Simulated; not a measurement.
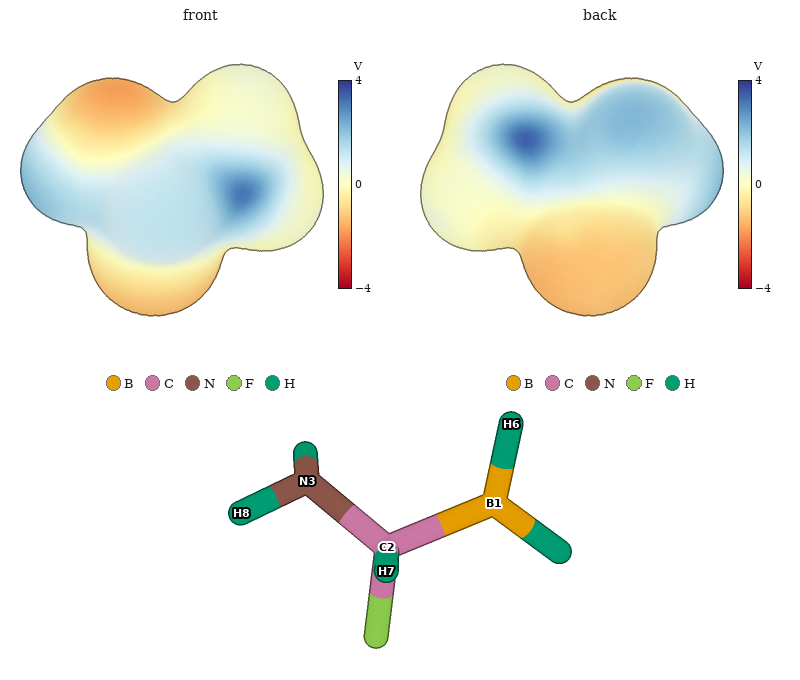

Figure 1: CH5BFN (SMILES BC(N)F). The electrostatic potential painted on the density surface at 0.004 e/bohr³, seen from the front and from behind; the colour scale runs from red (negative) to blue (positive). The bare structure is drawn below in the same view.

Theory: RKS B3LYP/def2-SVP.

```yaml
atoms:
  - { symbol: B, position_ang: [-0.5185, 1.1343, -0.4710] }
  - { symbol: C, position_ang: [0.2729, -0.2073, -0.2620] }
  - { symbol: N, position_ang: [0.3297, -0.7120, 1.0630] }
  - { symbol: F, position_ang: [-0.0993, -1.1944, -1.2074] }
  - { symbol: H, position_ang: [-1.1690, 1.3083, -1.4686] }
  - { symbol: H, position_ang: [-0.3802, 2.0226, 0.3302] }
  - { symbol: H, position_ang: [1.3072, 0.0996, -0.5573] }
  - { symbol: H, position_ang: [0.9350, -1.5289, 1.1360] }
  - { symbol: H, position_ang: [-0.5892, -0.9683, 1.4200] }
```

> Where is the surface potential most negative and most positive?

The most negative region (about −1.7 V) lies over N3, the most positive (about +3.1 V) over B1. N3 is a likely acceptor of a hydrogen bond.

The B3LYP/def2-SVP relaxation behind this (9 atoms in its input) took 1.9 min of wall time on one thread (processor not recorded). The command was `dft run input.yaml --threads 1 --pin off --max-ram 2048MiB --backend cpu --events-out ev --progress --plain --runs-dir out`. The program was a development build.
